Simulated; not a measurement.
# Simulated STM of Au(322), part 2 of 3

Wanted: filled- and empty-state images of Au(322).

Plane-wave DFT, PBE, built-in PAW (the session's first sound run).

So far, work function, upper face (eV): step 2 (relaxing the slab) 5.17.

## Step 3: Band densities for the images

This step: plane-wave DFT, PBE, built-in PAW; Tersoff-Hamann images.

In the Tersoff-Hamann model the current follows the density of the states between the Fermi level and the bias, at the tip's place. That density is a faint tail, so the mesh is dense, empty bands are added and converged tightly, and narrow windows give the spectrum.

input.yaml reads:

```yaml
crystal:
  lattice:
    - [2.88499567, 0.0, 0.0]
    - [0.0, 11.89514187, 0.0]
    - [0.0, 0.0, 25.9059081513]
  atoms:
    - { symbol: Au, position: [0.5, 0.38235294, 0.3281104816] }
    - { symbol: Au, position: [0.0, 0.17647059, 0.347209317] }
    - { symbol: Au, position: [0.5, 0.97058824, 0.3663081524] }
    - { symbol: Au, position: [0.0, 0.76470588, 0.3854069877] }
    - { symbol: Au, position: [0.5, 0.55882353, 0.4045058231] }
    - { symbol: Au, position: [0.0, 0.35294118, 0.4236046585] }
    - { symbol: Au, position: [0.5, 0.1457645005, 0.4483542155] }
    - { symbol: Au, position: [0.0, 0.9369085362, 0.4677076144] }
    - { symbol: Au, position: [0.5, 0.7270167082, 0.4857586935] }
    - { symbol: Au, position: [0.0, 0.5184441459, 0.5055434845] }
    - { symbol: Au, position: [0.5, 0.3170519672, 0.5268450366] }
    - { symbol: Au, position: [0.0, 0.1091177738, 0.5470391776] }
    - { symbol: Au, position: [0.5, 0.8999410378, 0.5662235074] }
    - { symbol: Au, position: [0.0, 0.6882112492, 0.5829058331] }
    - { symbol: Au, position: [0.5, 0.4852222702, 0.613357499] }
    - { symbol: Au, position: [0.0, 0.2835764439, 0.6293368421] }
    - { symbol: Au, position: [0.5, 0.0843389499, 0.6489959808] }
    - { symbol: Au, position: [0.0, 0.8860359135, 0.6682599064] }
    - { symbol: Au, position: [0.5, 0.6823050676, 0.6782932622] }
kpoints:
  mp_grid: { grid: [20, 6, 1] }
hamiltonian:
  xc: pbe
scf:
  occupations: { method: fermi_dirac, width: 0.05 }
  convergence: { dr2_threshold: 1.0e-09 }
  n_extra_bands: 36
efield:
  axis: 3
  dipole_correction: true
  ramp_position: 0.97
  ramp_width: 0.06
output:
  band_densities:
    - { e_range: [-0.3, 0] }
    - { e_range: [-1.0, 0] }
    - { e_range: [-2.0, 0] }
    - { e_range: [0, 0.3] }
    - { e_range: [0, 1.0] }
    - { e_range: [0, 2.0] }
    - { e_range: [-2.0, -1.8] }
    - { e_range: [-1.8, -1.6] }
    - { e_range: [-1.6, -1.4] }
    - { e_range: [-1.4, -1.2] }
    - { e_range: [-1.2, -1.0] }
    - { e_range: [-1.0, -0.8] }
    - { e_range: [-0.8, -0.6] }
    - { e_range: [-0.6, -0.4] }
    - { e_range: [-0.4, -0.2] }
    - { e_range: [-0.2, 0.0] }
    - { e_range: [0.0, 0.2] }
    - { e_range: [0.2, 0.4] }
    - { e_range: [0.4, 0.6] }
    - { e_range: [0.6, 0.8] }
    - { e_range: [0.8, 1.0] }
    - { e_range: [1.0, 1.2] }
    - { e_range: [1.2, 1.4] }
    - { e_range: [1.4, 1.6] }
    - { e_range: [1.6, 1.8] }
    - { e_range: [1.8, 2.0] }
  band_residual_tolerance: 0.0001
  dos: { projected: true, e_range: [-5, 4] }
  write_potential: true
  write_density: true
  volumetric_format: npy
```

Launch:

```sh
dft run input.yaml --threads 4 --pin off --max-ram 12288MiB --backend cpu --events-out ev --progress --plain --runs-dir out
```

Numbers of over 12 decimals in the logs are rounded to 6 here.

Log:

```text
[...]
Crystal: 19 atoms, lattice volume = 889.024 Å³
Basis set: ecut = 420 eV, 17381 PW (Γ)
Bands: 217, of which v1, the nominal top of the filled ones, is band 181 counted from 1 (180 counted from 0)
Symmetry: 2 space group operations
[...]
k-points: 44 of 120 (time reversal used)
[...]
SCF iter   1: F=—  HF=-249833.986652 eV  |F-HF|=—  |Δ(HF+E_count)|=         —  Δρ=2.66e-3  dr2=1.09e0  ethr=1.77e-3  p=-0.004 e·Å  D=-8.17e-4 V/Å  ΔV_dip=0.02 eV  dr2_dipole=2.65e-3  V_vac-E_F(+/−)=4.73/4.71 eV  ⟨swp⟩=6.9  Hψ=38172  notcnv=0  defer=650
[...]
SCF iter  10: F=-249833.943967 eV  HF=-249833.943967 eV  |F-HF|=4.66e-10  |Δ(HF+E_count)|=   6.81e-9  Δρ=1.49e-7  dr2=1.91e-10  ethr=1.00e-12  p=-0.010 e·Å  D=-2.08e-3 V/Å  ΔV_dip=0.05 eV  dr2_dipole=1.24e-12  V_vac-E_F(+/−)=5.19/5.13 eV  ⟨swp⟩=20.7  Hψ=45583  notcnv=0
SCF 1 converged in 10 iterations: F = -249833.943967 eV  dr2 = 1.91e-10
[...]
SCF converged after 10 iterations
Free energy (F): -249833.943967 eV
[...]
Internal energy: -249833.892406 eV  (E = F + TS)
E sigma→0 (E₀):  -249833.918187 eV
Entropy (-TS):   -0.051562 eV (-2.714 meV/atom)
Fermi energy:    4.157831 eV
Dipole field:    D = -0.002083 V/Å  (p = -0.010236 e·Å, saw-weighted, corrected)
Work function:   Φ+ = 5.1889 eV   Φ− = 5.1349 eV
[...]
--- Band table (eV; the first three rows and the last of 44) ---
  k-point 0: bands = [... 177 lower, 2.4754, 2.7166, 2.7658, 2.8564, 2.9131, 3.2279, 3.7702, 3.8364, ... 32 higher]
  k-point 1: bands = [... 177 lower, 2.4604, 2.5360, 2.7022, 2.8429, 3.1878, 3.3028, 3.5544, 3.6321, ... 32 higher]
  k-point 2: bands = [... 177 lower, 2.4309, 2.6199, 2.6696, 2.7441, 2.8133, 3.2501, 3.4257, 4.1831, ... 32 higher]
  k-point 43: bands = [... 177 lower, 4.8711, 4.8791, 5.6678, 5.8279, 5.8753, 5.9244, 6.0007, 6.0232, ... 32 higher]
--- Band densities, each state counted as filled ---
  window                                       electrons  max residual (eV)  cut levels
  e_range: [-0.3, 0]                            1.933333             3.4e-6           0
  e_range: [-1, 0]                              5.733333             3.4e-6           0
  e_range: [-2, 0]                             26.733333             3.4e-6           0
  e_range: [0, 0.3]                             1.866667             2.4e-5           0
  e_range: [0, 1]                               6.150000             3.2e-5           0
  e_range: [0, 2]                              12.283333             3.2e-5           0
  e_range: [-2, -1.8]                          10.000000             1.4e-6           0
  e_range: [-1.8, -1.6]                         5.716667             1.5e-6           0
  e_range: [-1.6, -1.4]                         2.666667             1.5e-6           0
  e_range: [-1.4, -1.2]                         1.566667             1.1e-6           0
  e_range: [-1.2, -1]                           1.050000             1.7e-6           0
  e_range: [-1, -0.8]                           1.050000             1.9e-6           0
  e_range: [-0.8, -0.6]                         1.233333             1.6e-6           0
  e_range: [-0.6, -0.4]                         0.983333             1.8e-6           0
  e_range: [-0.4, -0.2]                         1.250000             1.9e-6           0
  e_range: [-0.2, 0]                            1.216667             3.4e-6           0
  e_range: [0, 0.2]                             1.316667             1.7e-5           0
  e_range: [0.2, 0.4]                           1.150000             2.4e-5           0
  e_range: [0.4, 0.6]                           0.883333             2.1e-5           0
  e_range: [0.6, 0.8]                           1.750000             3.2e-5           0
  e_range: [0.8, 1]                             1.050000             2.9e-5           0
  e_range: [1, 1.2]                             1.316667             2.4e-5           0
  e_range: [1.2, 1.4]                           1.266667             2.4e-5           0
  e_range: [1.4, 1.6]                           1.000000             3.1e-5           0
  e_range: [1.6, 1.8]                           1.233333             2.9e-5           0
  e_range: [1.8, 2]                             1.316667             2.5e-5           0
```

Wall time 3.8 min (4 threads of Intel Xeon Platinum 8559C (Emerald Rapids), shared host); peak memory 9.5 GiB; 15 min of CPU time.

Reading the cycles: dr2 is the Hartree energy of the density residual (eV), the measure of convergence; HF is the Harris–Foulkes estimate of the energy, which meets the free energy F at convergence.

Numbers from this step:

* energy at zero smearing: -249833.9182 eV
* work function, upper face: 5.189 eV
* work function, lower face: 5.135 eV
* dipole along the normal: -0.01024 e·Å
* decay constant at -0.3 V: 1.238 Å⁻¹
* decay constant at -1 V: 1.257 Å⁻¹
* decay constant at -2 V: 1.301 Å⁻¹
* decay constant at +0.3 V: 1.190 Å⁻¹
* decay constant at +1 V: 1.154 Å⁻¹
* decay constant at +2 V: 1.090 Å⁻¹
* step between the vacuum levels: 0.05397 eV

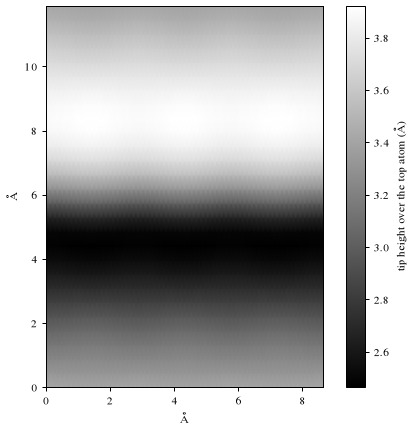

Tip height over the top atom over a1 and a2. Constant current at the density 4.862e-05 e/Å^3, sample bias +1 V. The cell is repeated, with its origin at the lower left corner.

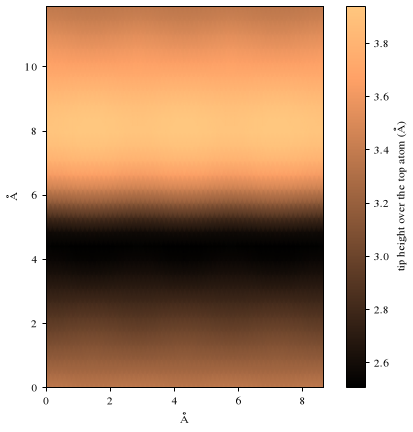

Tip height over the top atom over a1 and a2. Constant current at the density 1.184e-04 e/Å^3, sample bias +2 V. The cell is repeated, with its origin at the lower left corner.

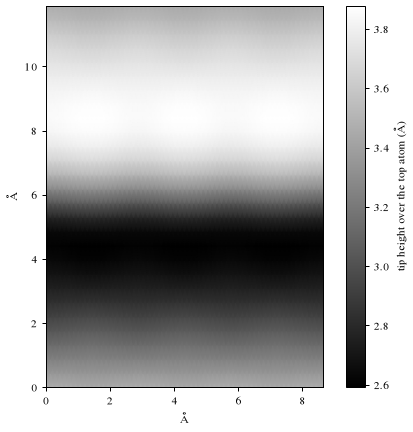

Tip height over the top atom over a1 and a2. Constant current at the density 8.169e-06 e/Å^3, sample bias -0.3 V. The cell is repeated, with its origin at the lower left corner.

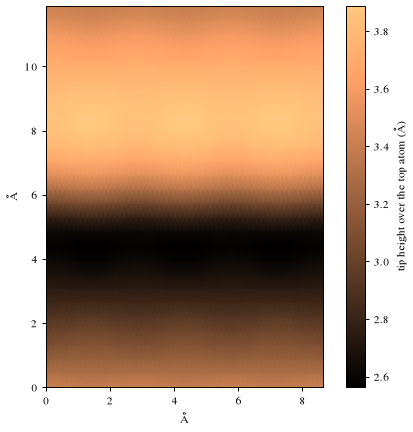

Tip height over the top atom over a1 and a2. Constant current at the density 3.587e-05 e/Å^3, sample bias -2 V. The cell is repeated, with its origin at the lower left corner.

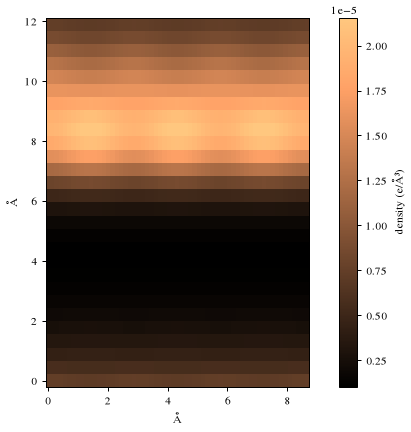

Density over a1 and a2. Constant height 3.5 Å over the top atom, sample bias -0.3 V. The cell is repeated, with its origin at the lower left corner.

The local density of states 4 A over the top atom by energy, zero at the Fermi level; values in e/(Å³ eV):

```
energy (eV)  mean over the cell  over Au (atom 19)
      -1.90              4.0e-6             1.3e-5
      -1.70              3.2e-6             1.0e-5
      -1.50              2.6e-6             7.2e-6
      -1.30              2.8e-6             7.9e-6
      -1.10              3.3e-6             8.0e-6
      -0.90              5.3e-6             1.2e-5
      -0.70              4.2e-6             1.1e-5
      -0.50              7.7e-6             1.8e-5
      -0.30              6.8e-6             1.7e-5
      -0.10              9.2e-6             2.3e-5
       0.10              1.1e-5             2.7e-5
       0.30              1.6e-5             3.7e-5
       0.50              1.3e-5             3.7e-5
       0.70              1.9e-5             4.5e-5
       0.90              1.9e-5             4.8e-5
       1.10              1.1e-5             3.0e-5
       1.30              3.6e-5             1.0e-4
       1.50              2.1e-5             5.6e-5
       1.70              3.0e-5             7.6e-5
       1.90              2.5e-5             6.2e-5
```

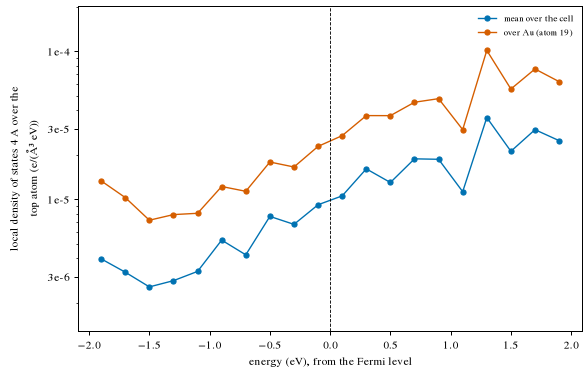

Local density of states 4 A over the top atom against energy.

States from -1 to 0 eV. Table of planar mean of the window's density by height over the top atom:

```
height over the top atom (Å)  planar mean of the window's density (e/Å³)
                        1.50                                     0.00248
                        1.75                                     0.00146
                        2.00                                      8.4e-4
                        2.25                                      4.7e-4
                        2.50                                      2.6e-4
                        2.75                                      1.5e-4
                        3.00                                      7.9e-5
                        3.25                                      4.3e-5
                        3.50                                      2.3e-5
                        3.75                                      1.2e-5
                        4.00                                      6.6e-6
                        4.25                                      3.5e-6
                        4.50                                      1.9e-6
                        4.75                                      9.9e-7
                        5.00                                      5.2e-7
                        5.25                                      2.8e-7
                        5.50                                      1.5e-7
                        5.75                                      7.8e-8
                        6.00                                      4.1e-8
                        6.25                                      2.2e-8
                        6.50                                      1.2e-8
                        6.75                                      6.1e-9
```

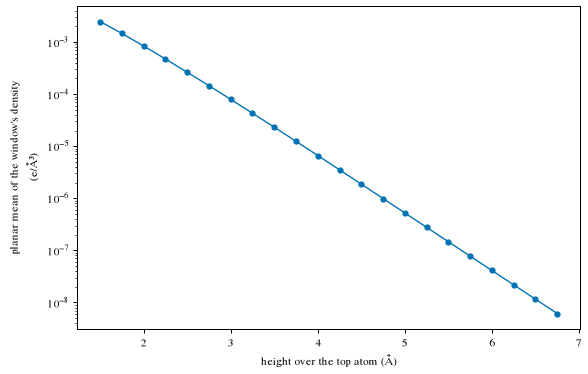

Planar mean of the window's density against height over the top atom.

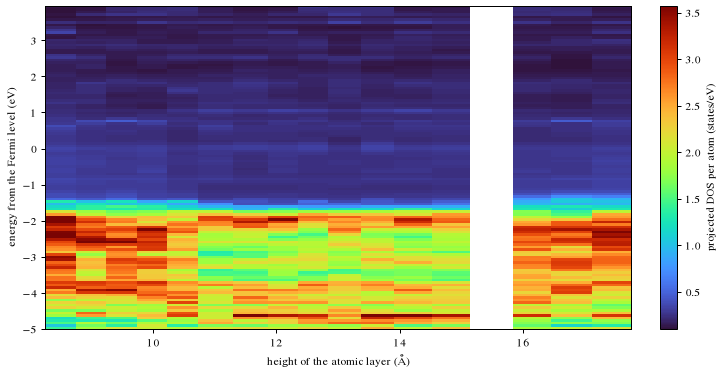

Projected DOS per atom over height of the atomic layer and energy from the Fermi level. Layers: Au Au Au Au Au Au Au Au Au Au Au Au Au2 Au2 Au Au2 from below.

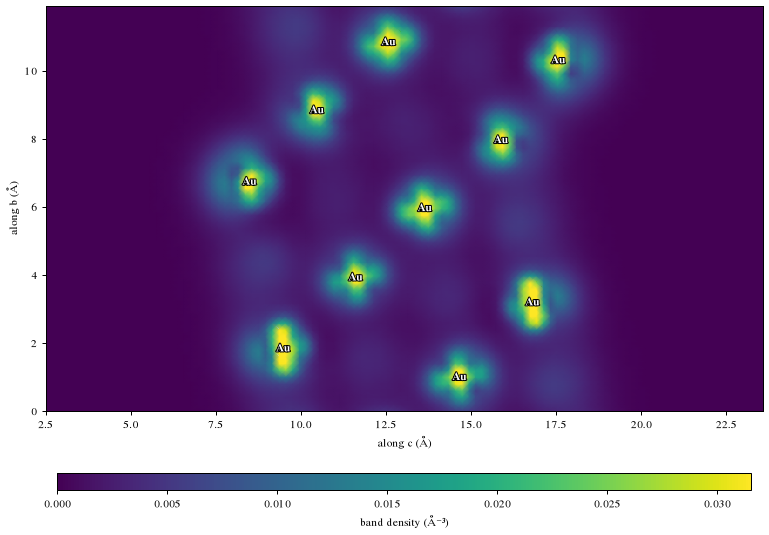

Band density in the cb plane at fractional x = 0.500, with atoms of Au within 0.2 Å of it. The map starts off the cell's origin, so that atoms lie inside it. The far vacuum is left out of the map.

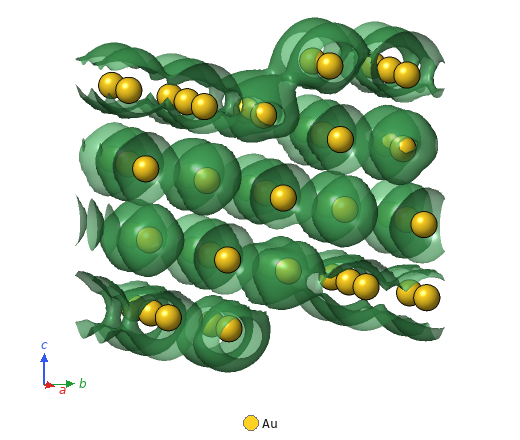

Surface of band density = 0.0037 Å⁻³, which holds about 70 % of the integral of its size. 2×1×1 cells are drawn.

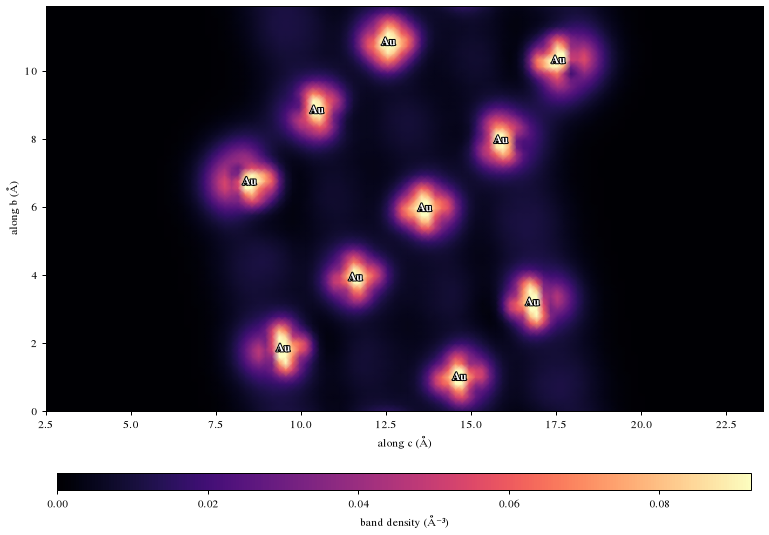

Band density in the cb plane at fractional x = 0.500, with atoms of Au within 0.2 Å of it. The map starts off the cell's origin, so that atoms lie inside it. The far vacuum is left out of the map.

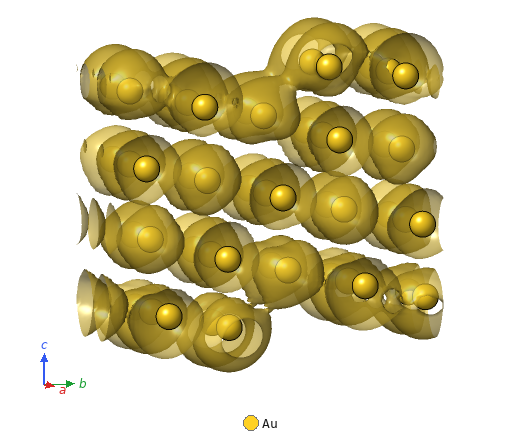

Surface of band density = 0.011 Å⁻³, which holds about 70 % of the integral of its size. 2×1×1 cells are drawn.

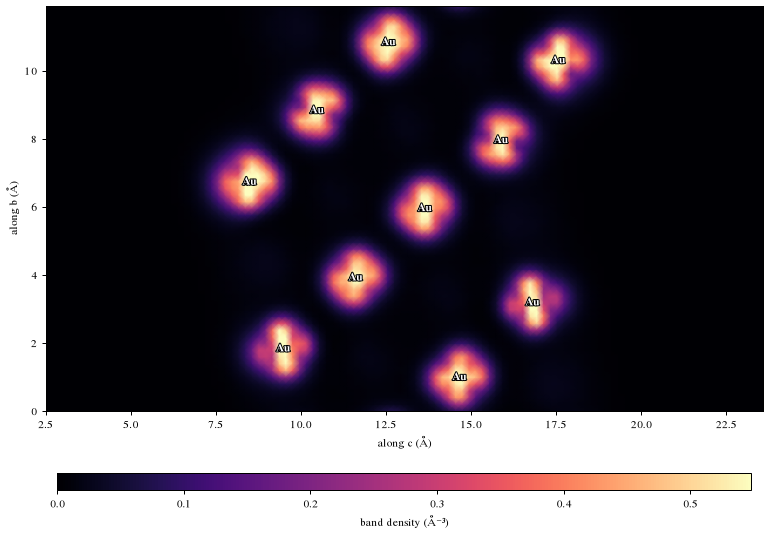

Band density in the cb plane at fractional x = 0.500, with atoms of Au within 0.2 Å of it. The map starts off the cell's origin, so that atoms lie inside it. The far vacuum is left out of the map.

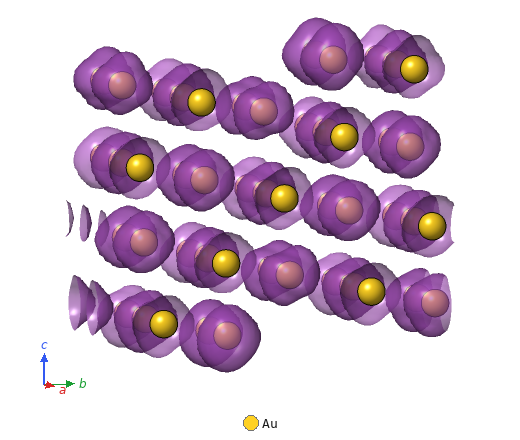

Surface of band density = 0.092 Å⁻³, which holds about 70 % of the integral of its size. 2×1×1 cells are drawn.

By hand: a state at energy E under a flat barrier decays with κ = 0.512 √(barrier in eV) Å⁻¹. For the window at +0.3 V the mean barrier is 5.19 − (+0.15) = 5.04 eV, so κ = 1.15 Å⁻¹ for states at the zone centre; the fit gives 1.19 Å⁻¹. It is larger, as for states with momentum along the surface, which decay faster.

Over the biases and setpoints the corrugation runs from 1.3 to 1.5 Å.

[end of part 2 of 3]

[Logs are printed without paths, hosts, clocks, repeated set-up lines and the standing remarks that a program may print on its own settings, such as how far it seeks lower states.]

[Hosts, paths, dates, database ids (printed as entryN), source tags and the programs' standing remarks are cut or masked in the printed files.]
